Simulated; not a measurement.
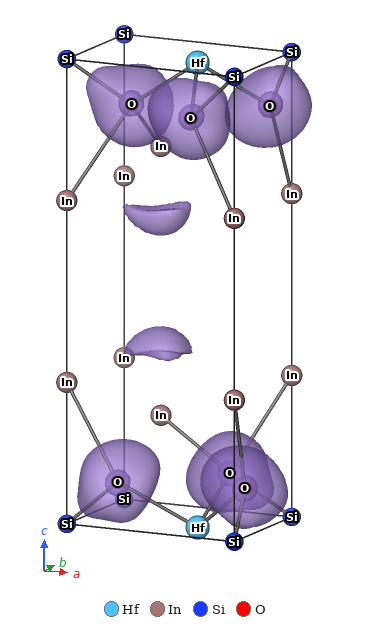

Figure. HfIn4SiO6. Isosurface of the ELF at 0.6 (purple), seen slightly off an axis. Only the valence region is drawn (cores and ρ < 0.01 e/Å³ removed). Sticks mark near contacts.

Space group P312; a generated structure, not necessarily the stable one.

Theory: Kohn-Sham DFT of a periodic cell, PBE, built-in PAW.

```
Hf In Si O
1.0
     5.27743    0.00000    0.00000
    -2.63872    4.57039    0.00000
     0.00000    0.00000   10.55905
Hf In Si O
1 4 1 6
Direct
  0.66667 0.33333 0.00000
  0.00000 0.00000 0.30446
  0.00000 0.00000 0.69554
  0.33333 0.66667 0.78919
  0.33333 0.66667 0.21081
  0.00000 0.00000 0.00000
  0.97300 0.70496 0.89972
  0.29504 0.02700 0.10028
  0.29504 0.26804 0.89972
  0.73196 0.70496 0.10028
  0.73196 0.02700 0.89972
  0.97300 0.26804 0.10028
```

What do the ELF domains correspond to?

At this value the surface marks out six regions on O in which the atom's valence shell and bonds are merged and two lobes on In, pointing away from the bonds (lone pairs), counted in one cell of 12 atoms. Regions shared between cells count once.

Values along the shortest contacts:
Si–O (1.83 Å): the ELF peaks at about 0.85 between the atoms. Hf–O (2.10 Å): the ELF peaks at about 0.85 in the valence shell of O, 0.6 Å from its nucleus, and drops to about 0.20 between the two atoms; no shared electron pair shows on this line.

The run behind this (12 atoms in its input) took 5.5 s (wall time) on 8 threads of Arm Neoverse V2, with a peak memory of 1.1 GiB. Launch command: `dft run input.yaml --threads 8 --pin off --max-ram 20480MiB --backend cpu --events-out ev --progress --plain --runs-dir out`. The host was shared with other jobs. The program was a development build.
